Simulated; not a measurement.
Single-point calculation, with input and output: CoSi

- system: CoSi (P4/nmm, 4 atoms in the cell)
- method: DFT, PBE, plane waves, PAW, no spin polarisation

The structure was made by a generator, so it may or may not be a known phase. Figures and captions count atoms from 1; the log counts them from 0 in places.

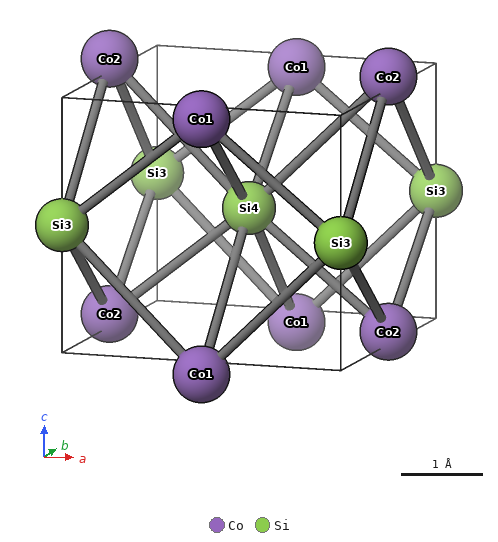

*The input geometry (ball-and-stick view of the cell of the calculation, seen slightly off an axis; atoms are numbered from 1 in the order of the input). An atom can appear more than once, as a periodic image.*

Summary

```tsv
quantity	value
outcome	converged
space group (tolerance 0.01 Å)	P4/nmm (129)
electrons treated	42
free energy	−11525.5373 eV
Fermi energy	17.061 eV
gap on the k-point mesh	none (metallic)
pressure	−0.54 GPa
largest force (length of the vector)	0.055 eV/Å
hardware	1 thread of Arm Neoverse V1, 24 GiB of memory available, shared host
wall time	24 s
peak memory	0.41 GiB
```

Remarks

Settings chosen away from the usual ones: scf.eigensolver.kind set to davidson; scf.occupations.width set to 0.01 (from 0.15). The run has no spin polarisation, so a magnetic state may lie lower.

Input
```yaml
crystal:
  lattice:
    - [3.6672597621, 0.0, 0.0]
    - [0.0, 3.6672597621, 0.0]
    - [0.0, 0.0, 3.2333745248]
  atoms:
    - { symbol: Co, position: [0.5, 0.0, 0.9501179418] }
    - { symbol: Co, position: [0.0, 0.5, 0.0498820582] }
    - { symbol: Si, position: [0.0, 0.0, 0.5] }
    - { symbol: Si, position: [0.5, 0.5, 0.5] }
basis:
  ecutwfc: 420
kpoints:
  mp_grid: { grid: [12, 12, 14] }
hamiltonian:
  xc: pbe
scf:
  occupations: { method: fermi_dirac, width: 0.01 }
  eigensolver: { kind: davidson }
output:
  forces: true
  eigenvalues: true
  stress: true
```

Command:
```bash
dft run input.yaml --threads 1 --pin off --max-ram 2560MiB --backend cpu --events-out ev --progress --plain --runs-dir out
```

Log
```
Engine: dft, aarch64-unknown-linux-gnu
Pseudopotentials: kind: paw
Pseudopotential: Co, paw, valence charge 17, recommended cutoff 420 eV (normal), Co.paw
Pseudopotential: Si, paw, valence charge 4, recommended cutoff 420 eV (normal), Si.paw
Functional definition: PBE
  parameter kappa = 0.804
  parameter beta = 0.06672455060314922
  exchange = pbe_x(kappa = kappa, mu = beta*pi^2/3)
  correlation = pbe_c(beta = beta)
Crystal: 4 atoms, lattice volume = 43.485 Å³
Basis set: ecut = 420 eV, 851 PW (Γ), exchange–correlation on 50×50×48 points (8 copies of the dense FFT grid, shifted against one another)
Bands: 26, of which v1, the nominal top of the filled ones, is band 21 counted from 1 (20 counted from 0)
Symmetry: 16 space group operations
Space group: P4/nmm (ITA 129), of the structure as read, at distance tolerance 3.5e-5 Å
k-points: 224 of 2016
Non-local potential: Co, projectors of the file, l = 0: 3, l = 1: 2, l = 2: 3, l = 3: 1
Non-local potential: Si, projectors of the file, l = 0: 2, l = 1: 2, l = 2: 2
PAW form: soft (Blöchl's): semilocal exchange-correlation on the pseudo side does not see the compensation charge
PAW one-centre angular grid: Co, 590 points (default); XC on 64 Gauss nodes
PAW one-centre angular grid: Si, 110 points (default); XC on 64 Gauss nodes
Initial density: superposition of atomic densities (neutral atoms: chi_scale 0, normalization atom), corrected by the library's trained network
Initial wavefunctions: pseudopotential atomic-orbital guess
Functional: x = pbe(κ = 0.804, μ = 0.2195149727645171), c = pbe(β = 0.06672455060314922)
SCF iter   1: F=—  HF=-11525.538851 eV  |F-HF|=—  |Δ(HF+E_count)|=         —  Δρ=8.43e-3  dr2=1.37e-2  ethr=1.77e-3  ⟨swp⟩=7.3  Hψ=27070  notcnv=0
preconditioner: auto → Kerker (q_TF=auto, 2.713 Å⁻¹)  [metal: Δε(μ)=0.004 eV  Ē_g=6.753 eV  σ=0.010 eV  W_gap=0.11  n_scr=18 (ndim 8)  ℏωp=28.7 eV  f_vac=0.000  D(μ)=2.89/eV (n_scr^D=30)]
SCF iter   2: F=—  HF=-11525.537881 eV  |F-HF|=—  |Δ(HF+E_count)|=   9.70e-4  Δρ=4.62e-3  dr2=5.04e-3  ethr=3.26e-5  ⟨swp⟩=4.5  Hψ=14464  notcnv=0  defer=115
iter 3 solved again at ethr=8.47e-7 eV; its pass at ethr=1.20e-5 eV (dr2=3.56e-4 eV) is discarded
SCF iter   3: F=—  HF=-11525.537322 eV  |F-HF|=—  |Δ(HF+E_count)|=   5.59e-4  Δρ=1.47e-3  dr2=4.42e-4  ethr=8.47e-7  ⟨swp⟩=3.6  Hψ=25985  notcnv=0  defer=46
eigensolver tolerance schedule calibrated: the retry pair's looser diagonalisation under-reported the residual by θ = 0.19 (0.17/decade); ethr = c·dr2/N_el runs at the constant in force after the calibration composes with the one it found (an armed cap, an earlier calibration), c = 3.5e-2
SCF iter   4: F=—  HF=-11525.537294 eV  |F-HF|=—  |Δ(HF+E_count)|=   2.77e-5  Δρ=3.44e-4  dr2=2.80e-5  ethr=3.68e-7  ⟨swp⟩=3.1  Hψ=13784  notcnv=0  defer=16
SCF iter   5: F=—  HF=-11525.537303 eV  |F-HF|=—  |Δ(HF+E_count)|=   8.30e-6  Δρ=2.03e-4  dr2=1.19e-5  ethr=2.34e-8  ⟨swp⟩=3.0  Hψ=13939  notcnv=0  defer=5
SCF iter   6: F=—  HF=-11525.537301 eV  |F-HF|=—  |Δ(HF+E_count)|=   1.38e-6  Δρ=1.97e-5  dr2=1.93e-7  ethr=9.88e-9  ⟨swp⟩=3.1  Hψ=11813  notcnv=0  defer=5
SCF iter   7: F=—  HF=-11525.537301 eV  |F-HF|=—  |Δ(HF+E_count)|=   2.89e-8  Δρ=2.87e-5  dr2=2.34e-7  ethr=1.61e-10  ⟨swp⟩=4.1  Hψ=18377  notcnv=0  defer=4
SCF iter   8: F=-11525.537301 eV  HF=-11525.537301 eV  |F-HF|=9.23e-9  |Δ(HF+E_count)|=   2.55e-8  Δρ=5.44e-6  dr2=8.18e-9  ethr=1.61e-10  ⟨swp⟩=3.1  Hψ=12048  notcnv=0  defer=4
the search or the solves at the SCF's close may have found levels that the self-consistency loop had missed (the run counts none). By its estimate they hold under 1e-12 electrons; where the run keeps them, the occupations were computed again with them
SCF 1 converged in 8 iterations: F = -11525.537301 eV  dr2 = 8.18e-9
  Residual-converged pass: ⟨swp⟩=3.0  Hψ=13048  notcnv=0  max |occ|·‖R‖ = 6.7e-6 eV (tolerance 6.7e-6 eV)  dr2=7.00e-9  dr2_onsite=2.73e-9  max |Δocc| = 4.9e-10
  greatest PAW one-centre occupation: 1.000 electrons in one spin orbital (limit 2), on the Co atom at site 1 (counted from 0), in its partial waves of l = 1
```

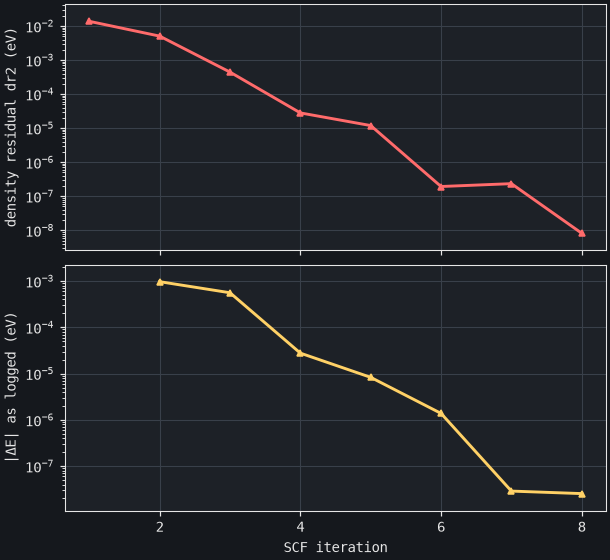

*Convergence of the self-consistent field: density residual dr2 and size of the energy change against the SCF iteration.*

The residual falls almost steadily, with no more than small rises.

```
SCF converged after 8 iterations
Free energy (F): -11525.537301 eV
Harris-Foulkes:  -11525.537301 eV  (|F-HF|=9.23e-9)
Internal energy: -11525.536322 eV  (E = F + TS)
E sigma→0 (E₀):  -11525.536812 eV
Entropy (-TS):   -0.000979 eV (-0.245 meV/atom)
Fermi energy:    17.060891 eV
--- Per-component energies (eV) ---
  E_band       = -468.363611
  E_kinetic    = 1006.484935
  E_local      = -7082.103720  (includes V_loc(G=0)·N_el)
  E_nonlocal   = 960.827777
  E_hartree    = 3075.073324
  E_xc         = -434.501155
  E_vxc        = -512.400481  (∫ρ·V_xc dr)
  E_paw        = -4060.454333  (= ΣΔE_a)
  E_vpaw       = -991.328640  (= ΣTr[D̂ρ^β])
  E_aug_tail   = 0.000204  (compensation charges beyond the density's cutoff)
  E_ewald      = -4990.863354
  E_smearing   = -0.000979  (= −TS)
  E_closure    = 0.000000  (closes the sum)
  Σ components = -11525.537301   (vs F -11525.537301, Δ=0.00e0)
--- Forces (eV/Å), atoms counted from 1 ---
  atom   1  Co     0.00000000     0.00000000    -0.05495984
  atom   2  Co     0.00000000     0.00000000     0.05495984
  atom   3  Si     0.00000000     0.00000000     0.00000000
  atom   4  Si     0.00000000     0.00000000     0.00000000
  max |Σ_I F_I| component: 1.39e-17 eV/Å
--- Stress (GPa, compression-positive) ---
       -1.049858       0.000000       0.000000
        0.000000      -1.049858       0.000000
        0.000000       0.000000       0.480408
  P = ⅓ Tr σ = -0.5398 GPa (-5.398 kbar)
--- Band table (eV; the first three rows and the last of 224) ---
  k-point 0: bands = ["-78.0154", "-77.9950", "-41.3864", "-41.3864", "-41.3102", "-41.2922", "-41.2896", "-41.2896", "2.9458", "10.3131", "12.7650", "12.7650", "13.1948", "13.3947", "13.6052", "14.4200", "14.4200", "15.7284", "15.7284", "16.0933", "16.1630", "16.9205", "19.1106", "20.3879", "22.2102", "22.8761"]
  k-point 1: bands = ["-78.0153", "-77.9950", "-41.3863", "-41.3863", "-41.3107", "-41.2927", "-41.2896", "-41.2896", "3.0146", "10.3640", "12.6286", "12.6286", "12.8794", "13.5820", "13.6219", "14.6228", "14.6228", "15.7036", "15.7036", "15.9759", "16.1483", "16.9176", "18.9993", "20.2853", "22.6918", "22.9800"]
  k-point 2: bands = ["-78.0152", "-77.9949", "-41.3862", "-41.3862", "-41.3123", "-41.2940", "-41.2895", "-41.2895", "3.2188", "10.5137", "12.2178", "12.3432", "12.3432", "13.6694", "13.8729", "15.0869", "15.0869", "15.6592", "15.6592", "15.7775", "16.0980", "16.9090", "18.6849", "20.0691", "22.7525", "23.2813"]
  k-point 223: bands = ["-78.0046", "-78.0046", "-41.3976", "-41.3976", "-41.3109", "-41.3109", "-41.2801", "-41.2801", "8.4425", "8.4425", "10.8357", "10.8357", "12.5416", "12.5416", "13.2534", "13.2534", "15.3388", "15.3388", "15.5651", "15.5651", "15.9869", "15.9869", "18.2109", "18.2109", "18.9862", "18.9862"]
```

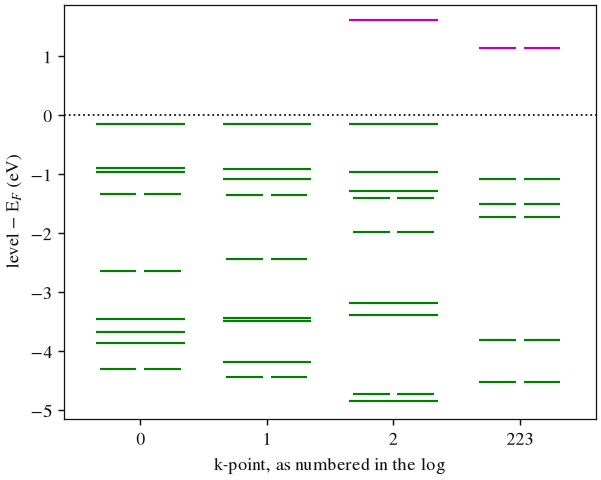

*Kohn–Sham levels near the Fermi level (dotted) at the few k-points that the log prints; levels within 0.02 eV of each other stand side by side.*

The system is metallic on the full mesh.
